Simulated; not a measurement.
## Electronic structure of CH₄AlFO···CH₄ in real space

```yaml
atoms:
  - { symbol: Al, position_ang: [-1.1666, 0.0170, -0.1522] }
  - { symbol: C, position_ang: [1.4324, -0.2203, 1.2522] }
  - { symbol: C, position_ang: [-0.2981, -0.1894, -1.8639] }
  - { symbol: O, position_ang: [-1.5415, 1.5566, 0.4455] }
  - { symbol: H, position_ang: [0.7018, -1.0295, 1.3372] }
  - { symbol: F, position_ang: [-1.7514, -1.2982, 0.6702] }
  - { symbol: H, position_ang: [0.9488, 0.7553, 1.1482] }
  - { symbol: H, position_ang: [2.0860, -0.4002, 0.4004] }
  - { symbol: H, position_ang: [2.0178, -0.2035, 2.1711] }
  - { symbol: H, position_ang: [0.2828, -1.1131, -1.9134] }
  - { symbol: H, position_ang: [0.3673, 0.6515, -2.0732] }
  - { symbol: H, position_ang: [-1.0378, -0.2272, -2.6694] }
  - { symbol: H, position_ang: [-2.0414, 1.7009, 1.2471] }
```

The product side of a reaction path; geometry: PBE0-D4/def2-TZVP.

Method: RKS PBE0-D4/def2-TZVPP.

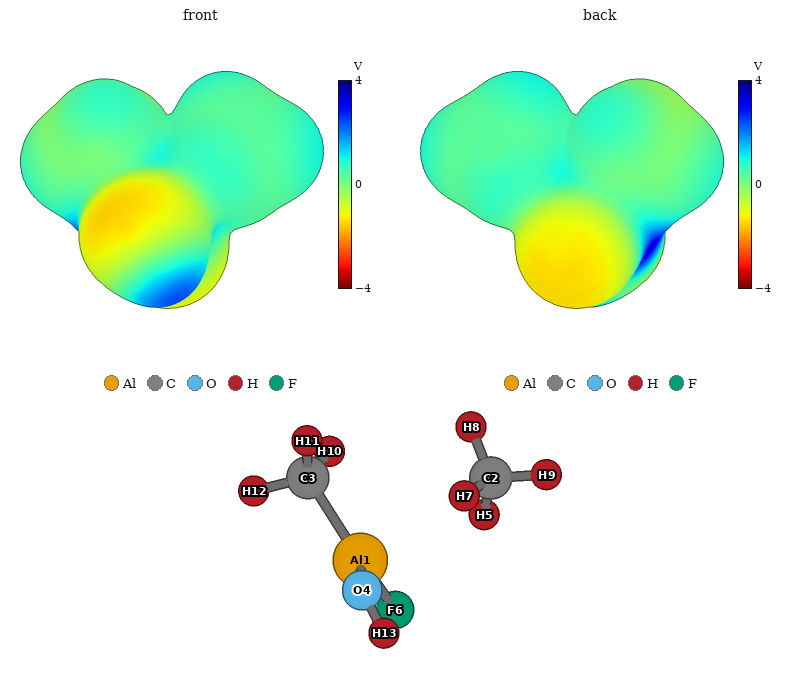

Figure 1. The electrostatic potential painted on the density surface at 0.002 e/bohr³, seen from the front and from behind; red is negative and blue positive. The bare structure is drawn below in the same view.

### Which sites attract a positive test charge, and which a negative one?

A positive charge is drawn to the negative regions and a negative charge to the positive ones. The most negative region (about −1.5 V, or −35 kcal/mol for a unit charge) lies over O4 and F6, the most positive (about +3.0 V, or +69 kcal/mol for a unit charge) over Al1.

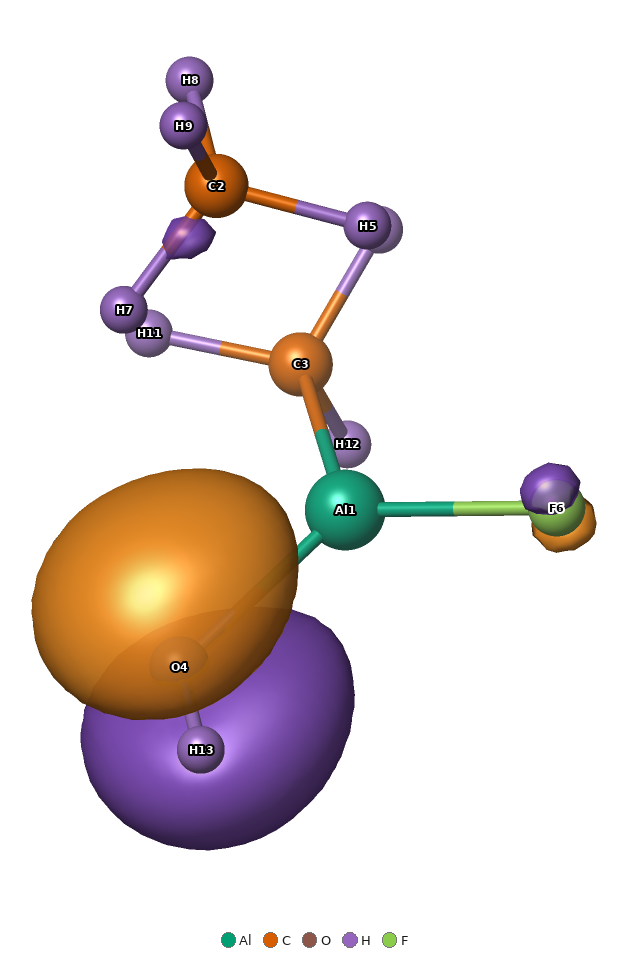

Figure 2. The HOMO−1 at ±0.15 Å⁻³ᐟ² (orange and purple are the two phases), seen at an oblique angle.

### Where does this orbital lie, and at what energy?

It lies mainly on O4 (about 80 %); largely a lone pair of O4. Its energy is −9.15 eV.

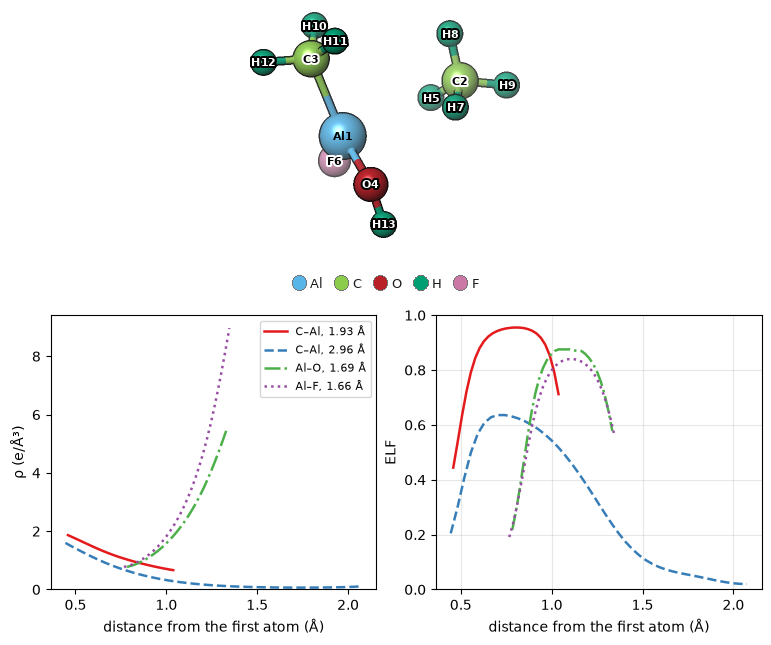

Figure 3. Electron density and ELF along straight lines between neighbouring atoms. The curves leave out the atomic cores. The structure is drawn too.

### What can be read from the curves?

C–Al (1.93 Å): ρ at the midpoint is about 0.75 e/Å³; the ELF peaks at about 0.95 between the atoms; a polar covalent bond.
C2···Al1 (2.96 Å): the density falls to about 0.06 e/Å³ on the way; the ELF is about 0.10 at the midpoint.
Al–O (1.69 Å): the density is about 0.91 e/Å³ at the midpoint; the ELF peaks at about 0.90 in the valence shell of O, 0.7 Å from its nucleus, and is about 0.45 at the midpoint.
Al–F (1.66 Å): ρ is about 0.9 e/Å³ halfway; the ELF peaks at about 0.85 in the valence shell of F, 0.6 Å from its nucleus, and is about 0.35 at the midpoint.

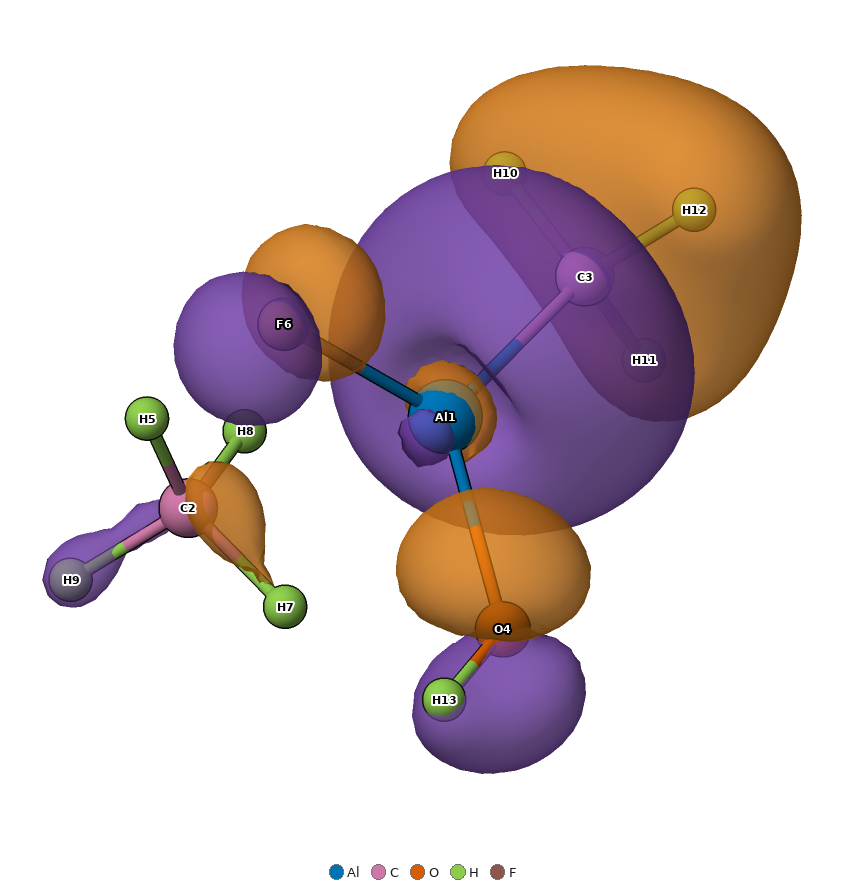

Figure 4. The HOMO at ±0.08 Å⁻³ᐟ² (orange and purple are the two phases), seen at an oblique angle.

### Describe this orbital and give its energy.

By Hirshfeld shares it lies mainly on C3 (about 50 %), Al1 (about 20 %) and O4 (about 5 %). Its energy is −8.74 eV.

Run time: the PBE0-D4/def2-TZVPP run behind this (13 atoms in its input) needed 3.6 s of wall time on 8 threads of Intel Xeon at 2.5 GHz. Launch command: `dft run in.yaml --threads 8 --pin off --events-out ev --progress --plain --max-ram 19148MiB`. The host was shared with other jobs. The program was a development build.
